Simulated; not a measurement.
**Al2BH5N2O (SMILES [NH2][Al]([OH])[B]1[NH][AlH]1): density, localisation and related maps**

```yaml
atoms:
  - { symbol: N, position_ang: [0.0653, -2.4805, -0.1122] }
  - { symbol: Al, position_ang: [0.8178, -0.8708, -0.2654] }
  - { symbol: O, position_ang: [2.4688, -0.9330, -0.7895] }
  - { symbol: B, position_ang: [-0.3674, 0.8262, 0.1244] }
  - { symbol: N, position_ang: [-0.4272, 2.1293, 0.6298] }
  - { symbol: Al, position_ang: [-2.1911, 1.8005, 0.1109] }
  - { symbol: H, position_ang: [0.5488, -3.3713, -0.2451] }
  - { symbol: H, position_ang: [-0.9209, -2.6403, 0.1004] }
  - { symbol: H, position_ang: [3.0155, -0.1380, -0.8771] }
  - { symbol: H, position_ang: [0.3491, 2.6764, 1.0258] }
  - { symbol: H, position_ang: [-3.2934, 2.9445, 0.3186] }
```

Method: RKS PBE-D4/def2-SVP.

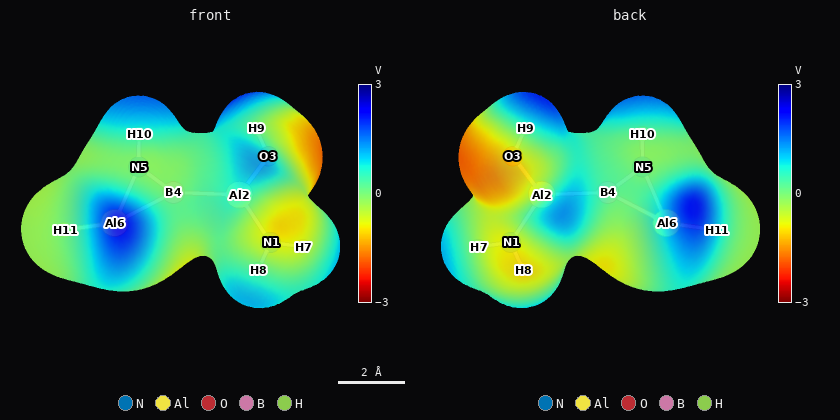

Figure 1. The electrostatic potential painted on the density surface at 0.002 e/bohr³, seen from the front and from behind; red is negative and blue positive.

**Which sites attract a positive test charge, and which a negative one?**

A positive charge is drawn to the negative regions and a negative charge to the positive ones. The most negative region (about −1.8 V, or −42 kcal/mol for a unit charge) lies over O3, the most positive (about +2.2 V, or +51 kcal/mol for a unit charge) over Al6. O3 is a likely acceptor of a hydrogen bond.

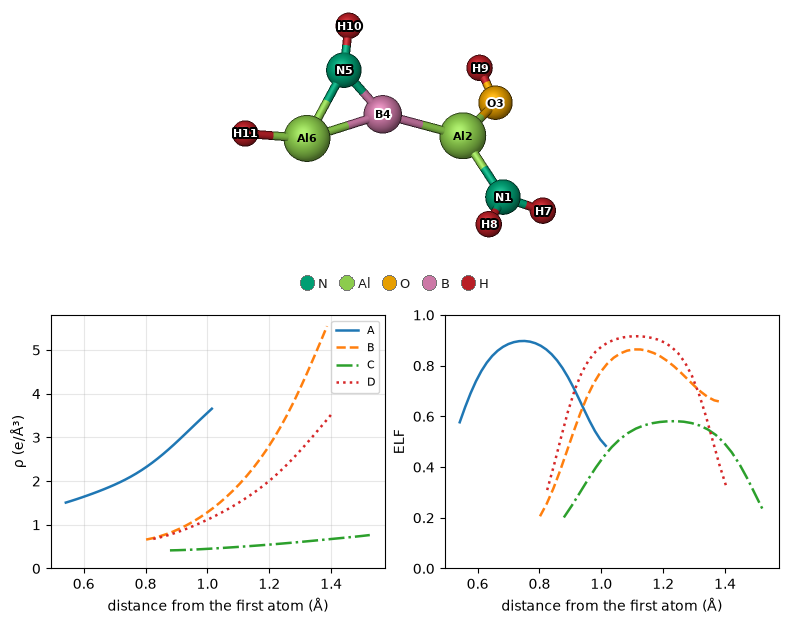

Figure 2. Total electron density and electron localisation function along straight lines between neighbouring atoms. The curves leave out the atomic cores. The structure is drawn too.

**Which curve belongs to which contact (Al–B, Al–N, Al–O and B–N)? The first atom named is at distance zero.**

Curve A: B–N (1.40 Å): ρ is about 1.9 e/Å³ halfway; the ELF peaks at about 0.90 between the atoms (a polar covalent bond). Curve B: Al–O (1.73 Å): ρ at the midpoint is about 0.78 e/Å³; the ELF peaks at about 0.85 in the valence shell of O, 0.6 Å from its nucleus, and is about 0.40 at the midpoint. Curve C: Al–B (2.07 Å): the density is about 0.46 e/Å³ at the midpoint; the ELF peaks at about 0.60 in the valence shell of B, 0.8 Å from its nucleus, and is about 0.50 at the midpoint. Curve D: Al–N (1.78 Å): the density is about 0.8 e/Å³ at the midpoint; the ELF peaks at about 0.90 in the valence shell of N, 0.7 Å from its nucleus, and is about 0.60 at the midpoint.

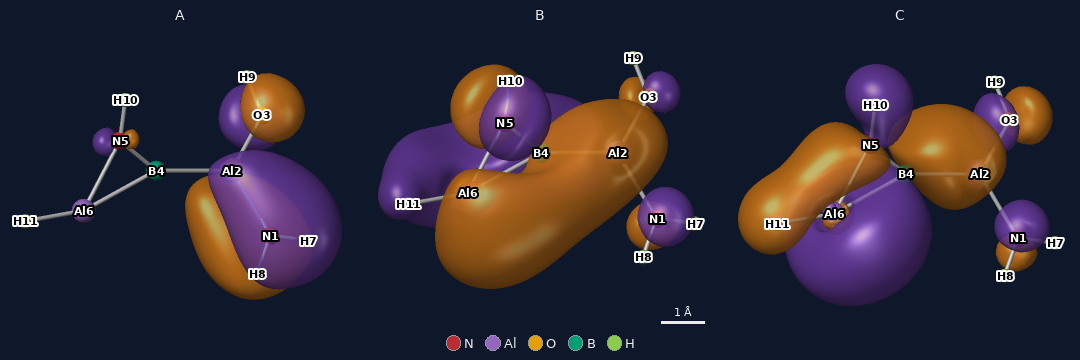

Figure 3. Three frontier orbitals at ±0.06 Å⁻³ᐟ² (orange and purple are the two phases), in no order.

**Which picture is the HOMO−1, the HOMO and the LUMO?**

A is the HOMO−1 (−5.32 eV). Its weight (Hirshfeld) is mainly on N1 (about 70 %) and O3 (about 10 %); largely a lone pair of N1. C is the HOMO (−4.68 eV). By Hirshfeld shares it lies mainly on Al6 (about 40 %), B4 (about 25 %), N5 (about 10 %) and Al2 (about 10 %). B is the LUMO (−1.90 eV). It lies mainly on Al6 (about 35 %), B4 (about 25 %), N5 (about 20 %) and Al2 (about 15 %).

**What is the HOMO–LUMO gap?**

2.78 eV between the orbital energies.

Time and hardware: the PBE-D4/def2-SVP relaxation behind this (11 atoms in its input) took 90 s on 2 threads of Arm Neoverse N1, with a peak memory of 0.16 GiB. Command: `dft run input.yaml --threads 2 --pin off --max-ram 3072MiB --backend cpu --events-out ev --progress --plain --runs-dir out`. The host was shared, so the time is rough. The program was a development build.
